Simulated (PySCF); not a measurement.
# CHF3: the cost of one run

Method: relaxation, HF, 6-31g*, and further levels as typed in the inputs, in PySCF 2.14.0.

### Step 1. The starting structure

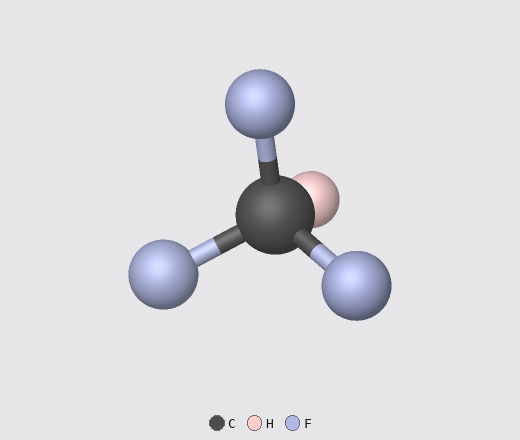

The starting structure, seen from a chosen angle (carbon dark grey, hydrogen pink, fluorine light blue).

Structure file:

```xyz
5

C     0.0000    0.0000    0.0000
H     0.0000    0.0000    1.0900
F     1.2505    0.0000   -0.4675
F    -0.6252    1.0829   -0.4675
F    -0.6252   -1.0829   -0.4675
```

### Step 2. Relaxation: CHF3

Input file run.py:

```python
from pyscf import gto, scf
from pyscf.geomopt.geometric_solver import optimize
mol = gto.M(atom="mol.xyz", basis="6-31g*", verbose=4)
mf = scf.RHF(mol).run(conv_tol=1e-9)
m = optimize(mf, maxsteps=60)
print("optimised structure (A):")
for k in range(m.natm): print(m.atom_symbol(k), *(f"{x:.8f}" for x in m.atom_coords(unit="A")[k]))
```

Run with:

```bash
> python run.py
```

**Question.** How long does this run take on 4 threads of Intel Xeon 6975P-C (Granite Rapids), shared host?

About 5.3 s.
